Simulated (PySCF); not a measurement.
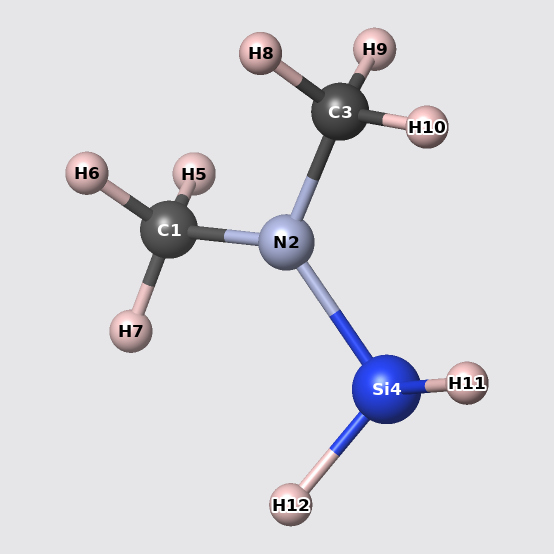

The species is neutral and a spin doublet. The computed structure is the end point of a GFN2-xTB optimisation. No frequency run is at hand to confirm it as a minimum. Level of theory: UKS B3LYP, pcH-1 on C H N Si, non-relativistic (PySCF 2.14.0). Fermi-contact and spin-dipolar terms alone, no spin-orbit part.

Which nucleus has the largest dipolar (anisotropic) hyperfine coupling?

29Si at Si4: principal values −130.3, 64.6, 65.7 MHz.

List the isotropic and dipolar parts for the nuclei with the largest dipolar parts, one of each equivalent set.

| atom | isotope | a_iso (MHz) | dipolar part (MHz) |
| --- | --- | --- | --- |
| Si4 | 29Si | −441.8 | −130.3, 64.6, 65.7 |
| N2 | 14N | 11.0 | −12.3, −12.1, 24.4 |
| H11 | 1H | 89.9 | −7.1, 0.0, 7.1 |
| H7 | 1H | 0.6 | −2.6, −1.7, 4.3 |
| H5 | 1H | 16.2 | −2.6, −1.6, 4.2 |
| H6 | 1H | 15.3 | −2.1, −1.9, 4.0 |
| C1 | 13C | −7.5 | −1.0, −0.5, 1.5 |

The geometry is semi-empirical. Around Si such bond lengths and angles can be off by a tenth of an ångström or more and by several degrees, and values that hang on the shape move with them.

Run time: the PySCF run behind this (12 atoms in its input) took 32 s on one thread of Intel Xeon at 2.7 GHz, with a peak memory of 0.66 GiB. The host was shared, so the time is rough.
